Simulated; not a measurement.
**Run report: TiCl₄F, geometry relaxation**

The run: geometry relaxation of TiCl₄F, multiplicity 2. Method and program: UHF/def2-SVP.

The input holds or restrains some coordinates. It belongs to a series of runs on one base structure; here: pulled along the bonds that form and break, towards end B. Figures and captions count atoms from 1; the log counts them from 0 in places.

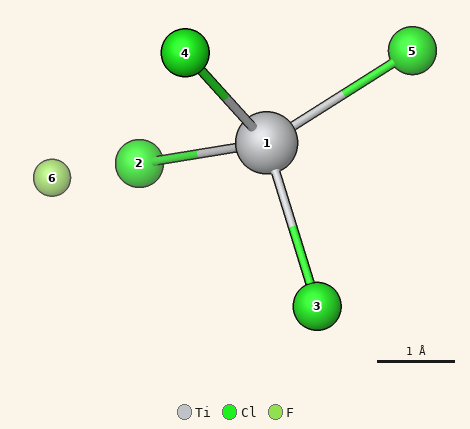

*The starting structure (ball-and-stick view, seen at a tilt; atoms are numbered from 1 in the order of the input). Sticks mark near contacts.*

Bond lengths as drawn: Cl–Ti 2.37 to 2.62 Å.

Results in brief

| quantity | value |
| --- | --- |
| outcome | converged under the restraints of the input |
| total energy | −75789.3876 eV |
| mean-field energy | −75789.3876 eV |
| ⟨S²⟩ | 0.756 |
| largest force (length of the vector) at the end, held atoms and coordinates included | 1.890 eV/Å |
| hardware | 4 threads of Arm Neoverse V1, 24 GiB of memory available, shared host |
| wall time | 77 s (CPU time 4.8 min) |
| peak memory | 0.67 GiB |

Input file
```yaml
crystal:
  periodic: [false, false, false]
  atoms:
    - { symbol: Ti, position_ang: [0.0, 0.0, 0.0] }
    - { symbol: Cl, position_ang: [0.0, 0.0, 2.62] }
    - { symbol: Cl, position_ang: [2.2349, 0.0, -0.7892] }
    - { symbol: Cl, position_ang: [-1.1163, 1.9339, -0.7892] }
    - { symbol: Cl, position_ang: [-1.1163, -1.9339, -0.7892] }
    - { symbol: F, position_ang: [0.0, 0.0, 4.42] }
magnetization:
  spin_polarized: true
  initial_magnetization: 1
basis:
  gaussian: { orbitals: def2-SVP }
hamiltonian:
  xc: hf
relax:
  f_tol: 0.15
  max_steps: 25
  restrain:
    - { distance: [1, 5], at: 1.5, k: 30.0 }
    - { distance: [0, 1], at: 3.57, k: 30.0 }
```

Command:
```bash
dft run input.yaml --threads 4 --pin off --max-ram 5120MiB --backend cpu --events-out ev --progress --plain --runs-dir out
```

Log
```
The last accepted step is kept in [file] (removed where the run ends without a failure and the disk answers)
Engine: dft, aarch64-unknown-linux-gnu
Functional definition: HF
  exchange = exact_x
  correlation = 0
1218 factors; integrals over basis functions are off by at most 3.0e-4 eV
mean field evaluation 1: about -75772.5838 eV, gradient 3.8e1 eV
mean field evaluation 2: about -75772.7171 eV, gradient 3.9e1 eV
mean field evaluation 4: about -75773.8504 eV, gradient 5.0e1 eV
mean field evaluation 8: about -75786.7373 eV, gradient 3.2e0 eV
mean field evaluation 16: about -75787.7029 eV, gradient 6.8e-4 eV
mean field evaluation 32: about -75785.9572 eV, gradient 2.0e0 eV
mean field evaluation 64: about -75787.5094 eV, gradient 9.9e-1 eV
mean field evaluation 96: about -75787.5837 eV, gradient 3.8e-1 eV
mean field evaluation 128: about -75787.2555 eV, gradient 4.4e-1 eV
mean field evaluation 160: about -75786.8533 eV, gradient 4.5e0 eV
mean field evaluation 192: about -75787.6976 eV, gradient 2.3e-1 eV
mean field evaluation 224: about -75785.1025 eV, gradient 8.4e-1 eV
mean field evaluation 256: about -75783.6978 eV, gradient 1.1e1 eV
mean field evaluation 288: about -75780.3942 eV, gradient 2.1e1 eV
mean field evaluation 320: about -75784.9436 eV, gradient 2.0e0 eV
mean field evaluation 352: about -75782.8072 eV, gradient 1.4e0 eV
mean field evaluation 384: about -75783.3090 eV, gradient 2.0e0 eV
mean field evaluation 416: about -75773.7218 eV, gradient 5.0e1 eV
mean field -75787.70286040 eV, -2785.1467093695 hartree, gradient 7.5e-6 eV, S^2 1.143198; 3 other end points of the search recorded, 0 dependent functions left out
the calculation of the forces begins
reference -75787.70286040 eV, -2785.1467093695 hartree; 50, 49 occupied and 67, 68 virtual orbitals, 1218 factors
relax step   1: F+E_penalty+E_count = -75787.70286040 eV  Δ(F+E_penalty+E_count) = +0.000e0 eV  max|allowed force component| = 3.576e0 eV/Å  E_restraint = 14.88750000 eV  max|allowed force component, restraints' pulls added| = 3.753e1 eV/Å  Δτ_max = 0.0000 Å  (562 SCF iters, accepted)
  distance Cl 1 - F 5 = 1.8000 Å
  distance Ti 0 - Cl 1 = 2.6200 Å
these checks for a lower state are left out or cut short: starts, cluster_reference, orbital_swaps, neighbouring_geometries, increment
1218 factors; integrals over basis functions are off by at most 3.9e-4 eV
mean field evaluation 448: about -75788.3111 eV, gradient 4.4e-1 eV
mean field -75788.53967088 eV, -2785.1774615877 hartree, gradient 1.5e-5 eV, S^2 0.763929; 0 other end points of the search recorded, 0 dependent functions left out
[... from here on the field's lines of each further geometry are left out, up to the last ...]
relax step   2: F+E_penalty+E_count = -75788.53967088 eV  Δ(F+E_penalty+E_count) = -8.368e-1 eV  max|allowed force component| = 2.266e0 eV/Å  E_restraint = 5.72596470 eV  max|allowed force component, restraints' pulls added| = 2.491e1 eV/Å  Δτ_max = 0.1947 Å  (94 SCF iters, accepted)
relax step   3: F+E_penalty+E_count = -75788.26298810 eV  Δ(F+E_penalty+E_count) = +2.767e-1 eV  max|allowed force component| = 9.994e0 eV/Å  E_restraint = 0.77021337 eV  max|allowed force component, restraints' pulls added| = 1.192e1 eV/Å  Δτ_max = 0.1968 Å  (83 SCF iters, accepted)
relax step   4: F+E_penalty+E_count = -75789.07984052 eV  Δ(F+E_penalty+E_count) = -8.169e-1 eV  max|allowed force component| = 2.334e0 eV/Å  E_restraint = 0.04207914 eV  max|allowed force component, restraints' pulls added| = 7.776e-1 eV/Å  Δτ_max = 0.1687 Å  (76 SCF iters, accepted)
relax step   5: F+E_penalty+E_count = -75789.17573870 eV  Δ(F+E_penalty+E_count) = -9.590e-2 eV  max|allowed force component| = 1.359e0 eV/Å  E_restraint = 0.08522481 eV  max|allowed force component, restraints' pulls added| = 8.534e-1 eV/Å  Δτ_max = 0.1235 Å  (76 SCF iters, accepted)
relax step   6: F+E_penalty+E_count = -75789.23625339 eV  Δ(F+E_penalty+E_count) = -6.051e-2 eV  max|allowed force component| = 1.430e0 eV/Å  E_restraint = 0.07654145 eV  max|allowed force component, restraints' pulls added| = 5.861e-1 eV/Å  Δτ_max = 0.2000 Å  (84 SCF iters, accepted)
relax step   7: F+E_penalty+E_count = -75789.30909497 eV  Δ(F+E_penalty+E_count) = -7.284e-2 eV  max|allowed force component| = 1.133e0 eV/Å  E_restraint = 0.08529311 eV  max|allowed force component, restraints' pulls added| = 8.539e-1 eV/Å  Δτ_max = 0.1998 Å  (85 SCF iters, accepted)
relax step   8: F+E_penalty+E_count = -75789.31464275 eV  Δ(F+E_penalty+E_count) = -5.548e-3 eV  max|allowed force component| = 1.240e0 eV/Å  E_restraint = 0.07760363 eV  max|allowed force component, restraints' pulls added| = 6.250e-1 eV/Å  Δτ_max = 0.0297 Å  (83 SCF iters, accepted)
relax step   9: F+E_penalty+E_count = -75789.31594393 eV  Δ(F+E_penalty+E_count) = -1.301e-3 eV  max|allowed force component| = 1.351e0 eV/Å  E_restraint = 0.07033800 eV  max|allowed force component, restraints' pulls added| = 4.110e-1 eV/Å  Δτ_max = 0.0175 Å  (84 SCF iters, accepted)
relax step  10: F+E_penalty+E_count = -75789.32337995 eV  Δ(F+E_penalty+E_count) = -7.436e-3 eV  max|allowed force component| = 1.481e0 eV/Å  E_restraint = 0.06067570 eV  max|allowed force component, restraints' pulls added| = 1.560e-1 eV/Å  Δτ_max = 0.0491 Å  (80 SCF iters, accepted)
relax step  11: F+E_penalty+E_count = -75789.32359203 eV  Δ(F+E_penalty+E_count) = -2.121e-4 eV  max|allowed force component| = 1.583e0 eV/Å  E_restraint = 0.05282843 eV  max|allowed force component, restraints' pulls added| = 3.354e-1 eV/Å  Δτ_max = 0.0750 Å  (88 SCF iters, accepted)
relax step  12: F+E_penalty+E_count = -75789.40502715 eV  Δ(F+E_penalty+E_count) = -8.144e-2 eV  max|allowed force component| = 5.798e-1 eV/Å  E_restraint = 0.12788395 eV  max|allowed force component, restraints' pulls added| = 1.517e0 eV/Å  Δτ_max = 0.1951 Å  (93 SCF iters, accepted)
relax step  13: F+E_penalty+E_count = -75789.41805989 eV  Δ(F+E_penalty+E_count) = -1.303e-2 eV  max|allowed force component| = 6.462e-1 eV/Å  E_restraint = 0.12456965 eV  max|allowed force component, restraints' pulls added| = 1.680e0 eV/Å  Δτ_max = 0.1952 Å  (86 SCF iters, accepted)
the calculation of the forces begins
reference -75789.38764362 eV, -2785.2086240108 hartree; 50, 49 occupied and 67, 68 virtual orbitals, 1219 factors
relax step  14: F+E_penalty+E_count = -75789.38764362 eV  Δ(F+E_penalty+E_count) = +3.042e-2 eV  max|allowed force component| = 1.616e0 eV/Å  E_restraint = 0.06231533 eV  max|allowed force component, restraints' pulls added| = 4.815e-2 eV/Å  Δτ_max = 0.0998 Å  (87 SCF iters, accepted)
  distance Cl 1 - F 5 = 1.5644 Å
  distance Ti 0 - Cl 1 = 3.5716 Å
1219 factors; integrals over basis functions are off by at most 5.9e-4 eV
mean field evaluation 640: about -75789.3876 eV, gradient 2.9e-6 eV
mean field evaluation 672: about -75789.2850 eV, gradient 2.4e-1 eV
mean field evaluation 704: about -75789.2918 eV, gradient 2.3e-1 eV
mean field evaluation 736: about -75789.2083 eV, gradient 1.9e0 eV
mean field evaluation 768: about -75789.1693 eV, gradient 1.5e-1 eV
mean field evaluation 800: about -75785.3785 eV, gradient 8.7e0 eV
mean field evaluation 832: about -75783.5501 eV, gradient 7.4e0 eV
mean field evaluation 864: about -75783.4441 eV, gradient 2.6e0 eV
mean field evaluation 896: about -75789.3875 eV, gradient 1.6e-2 eV
mean field evaluation 928: about -75789.3876 eV, gradient 1.7e-5 eV
```

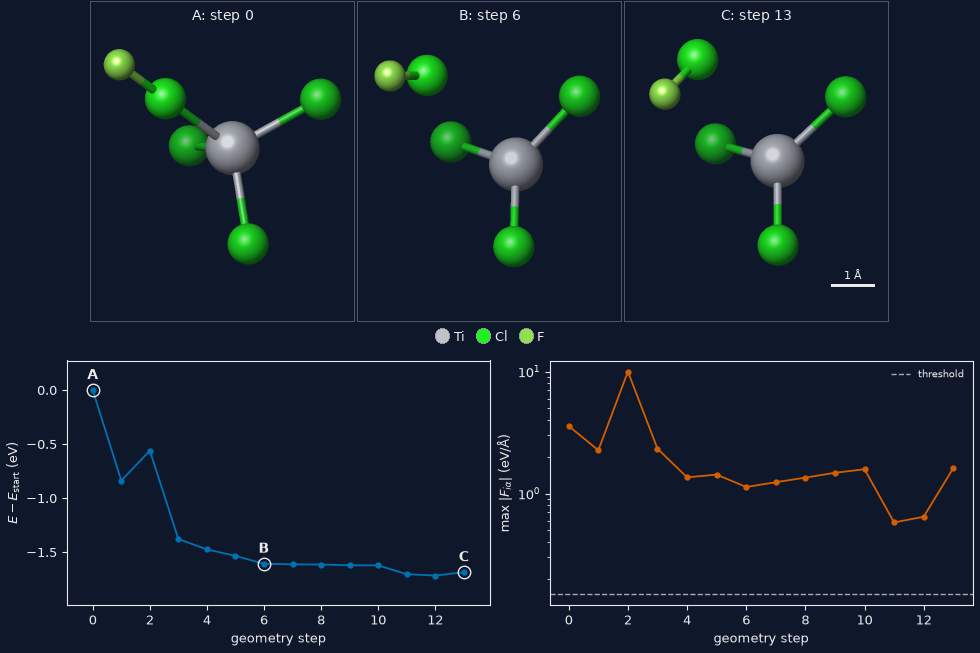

*Frames of the restrained relaxation (ball-and-stick view, seen at a tilt) above the curves, on which the letters mark them (the first geometry is step 0 here and step 1 in the log).*

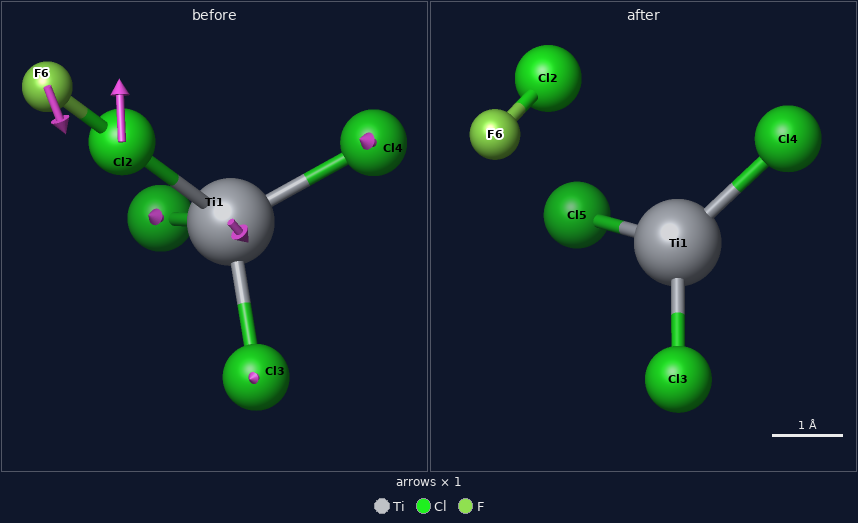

*Before (left) and after (right) the restrained relaxation, at one scale (ball-and-stick view, seen at a tilt). The pink arrows give the displacements, at true length.*

Over 13 geometry steps the energy falls by 1.685 eV. Largest force component: 3.6 eV/Å at the start, 1.6 eV/Å at the end. Cl2 moves most after the best rigid fit: 0.93 Å. Largest moves by element: Cl 0.93 Å, F 0.77 Å, Ti 0.48 Å. Distances before and after: Ti1–Cl2 2.620 → 3.572 Å, Cl2–F6 1.800 → 1.564 Å, Ti1–Cl3 2.370 → 2.233 Å, Ti1–Cl4 2.368 → 2.239 Å. Bonds break: Ti1–Cl2 (2.62 → 3.57 Å). Among the angles that change: Cl3–Ti1–Cl4 109.5° → 120.3°, Cl4–Ti1–Cl5 109.5° → 119.1°. (Atoms are counted from 1 in the order of the input.)

```
mean field -75789.38764362 eV, -2785.2086240108 hartree, gradient 9.0e-6 eV, S^2 0.756416; 5 other end points of the search recorded, 0 dependent functions left out
the calculation of the forces begins
reference -75789.38764362 eV, -2785.2086240108 hartree; 50, 49 occupied and 67, 68 virtual orbitals, 1219 factors
Total energy: -75789.38764362 eV, -2785.2086240108 hartree
Atom 0 at     0.055077    -0.014927    -0.467556 Å, force     0.011278    -0.001835    -0.035292 eV/Å
Atom 1 at    -0.749384     0.155012     3.008112 Å, force    -1.612461     0.325410    -0.901007 eV/Å
Atom 2 at     2.269079     0.005235    -0.755932 Å, force    -0.016347     0.002623     0.019124 eV/Å
Atom 3 at    -1.097347     1.904126    -0.428614 Å, force    -0.002352    -0.004774    -0.005740 eV/Å
Atom 4 at    -1.060967    -1.951904    -0.466864 Å, force     0.003919    -0.000680    -0.003574 eV/Å
Atom 5 at     0.585842    -0.097541     3.783254 Å, force     1.615963    -0.320743     0.926489 eV/Å
Dipole moment:    -0.195533     0.038186     0.075824 e Å
```

Trajectory as extended XYZ (Å, eV, eV/Å), 14 frames, from step=1 to step=14
```
6
Properties=species:S:1:pos:R:3:forces:R:3 step=1 energy=-75787.70286
Ti    0.0000    0.0000    0.0000    0.0136   0.0000  -3.5763
Cl    0.0000    0.0000    2.6200   -0.0005   0.0000   0.0347
Cl    2.2349    0.0000   -0.7892   -1.6424   0.0000   0.9801
Cl   -1.1163    1.9339   -0.7892    0.8146  -1.4114   0.9767
Cl   -1.1163   -1.9339   -0.7892    0.8146   1.4114   0.9767
F     0.0000    0.0000    4.4200    0.0002   0.0000   0.6081
6
Properties=species:S:1:pos:R:3:forces:R:3 step=2 energy=-75788.53967
Ti    0.0002    0.0000   -0.1947    0.0152   0.0000  -2.2660
Cl    0.0000    0.0000    2.7786   -0.0002   0.0000   2.1944
Cl    2.2250    0.0000   -0.7835   -0.9911   0.0000   0.5752
Cl   -1.1114    1.9255   -0.7836    0.4880  -0.8455   0.5717
Cl   -1.1114   -1.9255   -0.7836    0.4880   0.8455   0.5717
F     0.0000    0.0000    4.4392    0.0001   0.0000  -1.6470
6
Properties=species:S:1:pos:R:3:forces:R:3 step=3 energy=-75788.26299
Ti    0.0004    0.0000   -0.3773    0.0106   0.0000  -1.0422
Cl    0.0000    0.0000    2.9754   -0.0006   0.0000  -9.7586
Cl    2.2165    0.0000   -0.7789   -0.3409   0.0000   0.2702
Cl   -1.1073    1.9183   -0.7790    0.1652  -0.2859   0.2684
Cl   -1.1073   -1.9183   -0.7790    0.1652   0.2859   0.2684
F     0.0000    0.0000    4.4111    0.0005   0.0000   9.9936
6
Properties=species:S:1:pos:R:3:forces:R:3 step=4 energy=-75789.07984
Ti    0.0010    0.0000   -0.5460    0.0028   0.0000  -0.6477
Cl   -0.0052    0.0000    3.0197   -0.0192   0.0000  -2.1340
Cl    2.2213    0.0000   -0.7912   -0.0827   0.0000   0.1485
Cl   -1.1092    1.9227   -0.7912    0.0411  -0.0715   0.1494
Cl   -1.1092   -1.9227   -0.7912    0.0411   0.0715   0.1494
F     0.0036    0.0000    4.5724    0.0167   0.0000   2.3344
6
Properties=species:S:1:pos:R:3:forces:R:3 step=5 energy=-75789.17574
Ti    0.0095    0.0000   -0.6184    0.0674   0.0000  -0.4344
Cl   -0.1144    0.0000    2.9620   -0.2858   0.0000  -1.1620
Cl    2.2376    0.0000   -0.7324   -0.0490   0.0000   0.0661
Cl   -1.1055    1.9293   -0.7314    0.0153  -0.0413   0.0855
Cl   -1.1055   -1.9293   -0.7314    0.0153   0.0413   0.0855
F     0.0805    0.0000    4.5242    0.2369   0.0000   1.3592
6
Properties=species:S:1:pos:R:3:forces:R:3 step=6 energy=-75789.23625
Ti    0.0632    0.0000   -0.6590   -0.1006   0.0000  -0.1986
Cl   -0.3052    0.0000    2.9022   -0.7248   0.0000  -1.2863
Cl    2.2892    0.0000   -0.7051    0.0379   0.0000  -0.0097
Cl   -1.1134    1.9005   -0.6305    0.0847  -0.0487   0.0322
Cl   -1.1134   -1.9005   -0.6305    0.0847   0.0487   0.0322
F     0.1819    0.0000    4.3954    0.6181   0.0000   1.4303
6
Properties=species:S:1:pos:R:3:forces:R:3 step=7 energy=-75789.30910
Ti    0.1028    0.0000   -0.6530   -0.2054   0.0000  -0.0203
Cl   -0.5025    0.0000    2.8702   -0.8751   0.0000  -1.0446
Cl    2.3238    0.0000   -0.7588    0.0913   0.0000  -0.0393
Cl   -1.0839    1.8963   -0.5212    0.1071  -0.0821  -0.0142
Cl   -1.0839   -1.8963   -0.5212    0.1071   0.0821  -0.0142
F     0.2459    0.0000    4.2564    0.7751   0.0000   1.1326
6
Properties=species:S:1:pos:R:3:forces:R:3 step=8 energy=-75789.31464
Ti    0.1051    0.0000   -0.6454   -0.1805   0.0000  -0.0058
Cl   -0.5322    0.0000    2.8707   -0.9732   0.0000  -1.1578
Cl    2.3255    0.0000   -0.7693    0.0883   0.0000  -0.0396
Cl   -1.0762    1.8986   -0.5070    0.0930  -0.0728  -0.0182
Cl   -1.0762   -1.8986   -0.5070    0.0930   0.0728  -0.0182
F     0.2563    0.0000    4.2305    0.8794   0.0000   1.2397
6
Properties=species:S:1:pos:R:3:forces:R:3 step=9 energy=-75789.31594
Ti    0.1060    0.0000   -0.6368   -0.1726   0.0000  -0.0052
Cl   -0.5491    0.0000    2.8750   -1.0695   0.0000  -1.2745
Cl    2.3249    0.0000   -0.7813    0.0957   0.0000  -0.0373
Cl   -1.0722    1.9000   -0.5001    0.0833  -0.0644  -0.0172
Cl   -1.0722   -1.9000   -0.5001    0.0833   0.0644  -0.0172
F     0.2649    0.0000    4.2156    0.9797   0.0000   1.3515
6
Properties=species:S:1:pos:R:3:forces:R:3 step=10 energy=-75789.32338
Ti    0.1010    0.0000   -0.6149   -0.1146  -0.0001  -0.0129
Cl   -0.5835    0.0003    2.8913   -1.2473   0.0007  -1.4153
Cl    2.3170    0.0000   -0.8139    0.0821   0.0000  -0.0284
Cl   -1.0661    1.9056   -0.4856    0.0556  -0.0441  -0.0121
Cl   -1.0661   -1.9057   -0.4857    0.0557   0.0441  -0.0121
F     0.3000   -0.0002    4.1813    1.1685  -0.0006   1.4808
6
Properties=species:S:1:pos:R:3:forces:R:3 step=11 energy=-75789.32359
Ti    0.0776   -0.0054   -0.6027   -0.0585  -0.0131  -0.0203
Cl   -0.5702    0.0377    2.9102   -1.4186   0.0953  -1.5247
Cl    2.2909   -0.0005   -0.8499    0.0517   0.0010  -0.0212
Cl   -1.0851    1.9007   -0.4559    0.0370  -0.0301  -0.0042
Cl   -1.0790   -1.9165   -0.4837    0.0418   0.0310  -0.0128
F     0.3681   -0.0161    4.1544    1.3467  -0.0841   1.5832
6
Properties=species:S:1:pos:R:3:forces:R:3 step=12 energy=-75789.40503
Ti    0.0800   -0.0100   -0.5286    0.0306  -0.0214  -0.0608
Cl   -0.6885    0.0811    2.9612   -0.5798   0.0803  -0.3604
Cl    2.2857    0.0022   -0.8883   -0.0472  -0.0004   0.0210
Cl   -1.0938    1.8901   -0.4253    0.0164   0.0240   0.0066
Cl   -1.0810   -1.9188   -0.4599    0.0325  -0.0141  -0.0024
F     0.4999   -0.0446    4.0134    0.5476  -0.0685   0.3960
6
Properties=species:S:1:pos:R:3:forces:R:3 step=13 energy=-75789.41806
Ti    0.0711   -0.0163   -0.4715    0.0607  -0.0232  -0.0563
Cl   -0.7835    0.1290    2.9950   -0.6461   0.1114  -0.3422
Cl    2.2712    0.0007   -0.8556   -0.0258   0.0013   0.0255
Cl   -1.0676    1.9060   -0.3813   -0.0282   0.0288  -0.0086
Cl   -1.0465   -1.9516   -0.4425   -0.0067  -0.0087  -0.0013
F     0.5575   -0.0677    3.8283    0.6462  -0.1095   0.3829
6
Properties=species:S:1:pos:R:3:forces:R:3 step=14 energy=-75789.38764
Ti    0.0551   -0.0149   -0.4676    0.0113  -0.0018  -0.0353
Cl   -0.7494    0.1550    3.0081   -1.6125   0.3254  -0.9010
Cl    2.2691    0.0052   -0.7559   -0.0163   0.0026   0.0191
Cl   -1.0973    1.9041   -0.4286   -0.0024  -0.0048  -0.0057
Cl   -1.0610   -1.9519   -0.4669    0.0039  -0.0007  -0.0036
F     0.5858   -0.0975    3.7833    1.6160  -0.3207   0.9265
```
